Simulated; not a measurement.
A series of calculations on CH$_{3}$S$_{2}$

Part 1: Relaxation

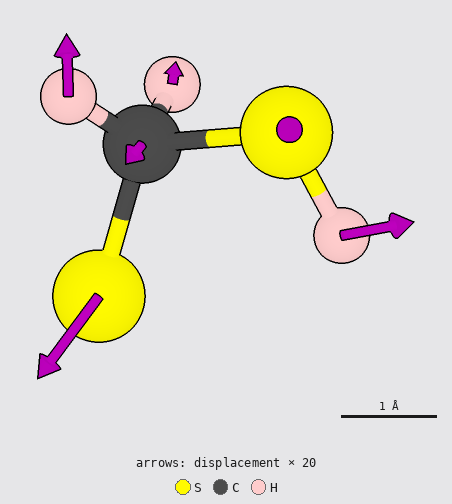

This is a relaxation of CH$_{3}$S$_{2}$ (charge −1). The starting structure is drawn; purple arrows show the displacements, 20 times their true length. The two geometries are superimposed by the best rigid fit.

A ball-and-stick model, seen at a tilt.

The run was meant to prepare an end point of a later path (torsion) calculation, from a guessed geometry; whether the relaxed structure still is that end point isn't judged here.

Computed with RKS PBE-D4/6-31G* in the program. Settings: no spin polarisation; force threshold 0.015 eV/Å; at most 40 steps.

Describe the change and its energy.

Answer. The energy falls by 0.066 eV in 6 geometry steps. Largest force component: 0.91 eV/Å at the start, 0.0019 eV/Å at the end. The atom that moves furthest after the best rigid fit is an S atom (0.056 Å). By element the largest moves are S 0.056 Å, H 0.043 Å, C 0.016 Å. Near-neighbour distances that change, for instance: C–S 1.936 → 1.979 Å, C–S 1.738 → 1.777 Å, H–S 1.323 → 1.360 Å, C–H 1.093 → 1.108 Å. Bond angles that change, for instance: H–C–H 110.4° → 107.9°.

Limits of the set-up: the basis has no diffuse functions, which an anion needs.

Part 2: Relaxation

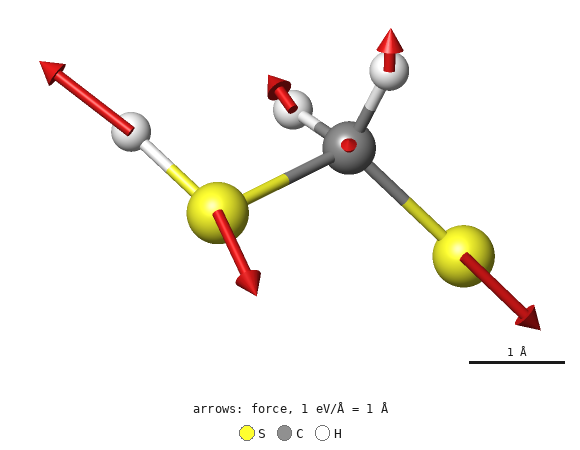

Starting geometry of CH₃S₂ (charge −1) with the computed forces as red arrows. A ball-and-stick model, seen from a free direction.

The run was meant to prepare an end point of a later path (torsion) calculation, from a guessed geometry; whether the relaxed structure still is that end point isn't judged here.

Computed with RKS PBE-D4/6-31G* in the program. Settings: no spin polarisation; force threshold 0.015 eV/Å; at most 40 steps.

### What follows when this structure is relaxed?

It isn't relaxed: the largest force vector, on an H atom, is 1.24 eV/Å. The final displacements have little in common with the starting forces (cosine between the two patterns 0.05). The atom that moves furthest after the best rigid fit is an H atom (0.36 Å). By element the largest moves are H 0.36 Å, S 0.26 Å, C 0.06 Å. Near-neighbour distances that change, for instance: H–S 1.323 → 1.380 Å, C–S 1.738 → 1.781 Å, C–S 1.936 → 1.952 Å, C–H 1.093 → 1.107 Å. Bond angles that change, for instance: C–S–H 93.8° → 100.3°, S–C–S 116.3° → 112.2°. Among other motions, groups turn about C–S by about 30°. After 5 accepted moves (6 points after the start) the energy has fallen by 0.122 eV. The largest force component goes from 0.97 to 0.0093 eV/Å. The line search rejected the trial step at point 2 of the run, counted from 0. Cost: 9.8 s on 1 thread of Arm Neoverse V2 (shared host), peak memory 0.1 GiB.

Limits of the set-up: the basis has no diffuse functions, which an anion needs.

Part 3: Path

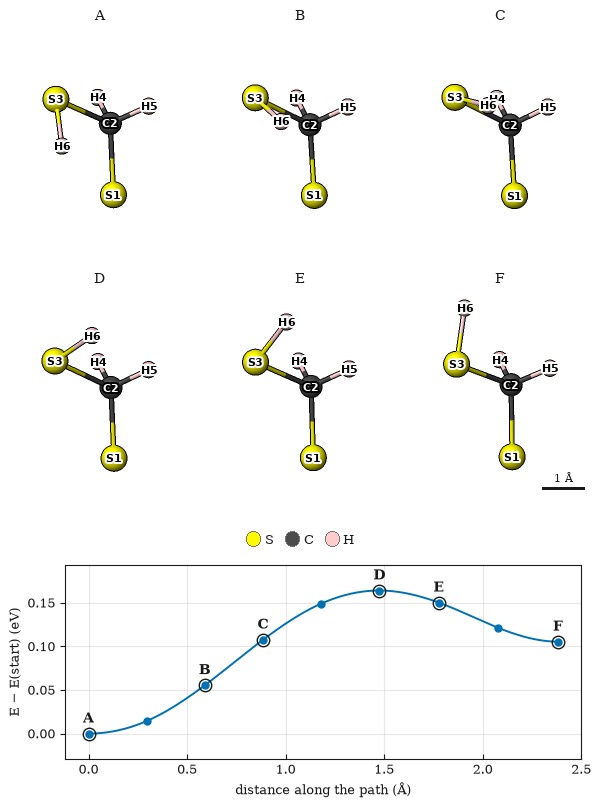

NEB run on CH3S2 (charge −1). Images are numbered from 0 (start) to 8 (end). Frames A to F are images 0, 2, 3, 5, 6, 8. A ball-and-stick model, seen from a free direction.

All numbers below come from RKS PBE-D4/6-31G*. Settings: 7 movable images; climbing image; force threshold 0.03 eV/Å; iteration limit 60; starting path through a guess of the saddle point.

**Read off the barrier and say what moves.**

The motion is a rotation about the C2–S3 bond by about 145°. No bond forms or breaks between the ends. Among the angles between lasting bonds that change up to the highest image: C2–S3–H6 92.4° → 96.3°, S3–C2–H5 101.8° → 99.0°. The highest point, image 5, lies 0.164 eV above the start and 0.059 eV above the end; the end is at +0.105 eV relative to the start. The band converged in 8 iterations, with a climbing image at the top.

Limits of the set-up: the basis has no diffuse functions, which an anion needs.

Cost: 73 s on 1 thread of Arm Neoverse V2, on a shared host, peak memory 0.1 GiB.
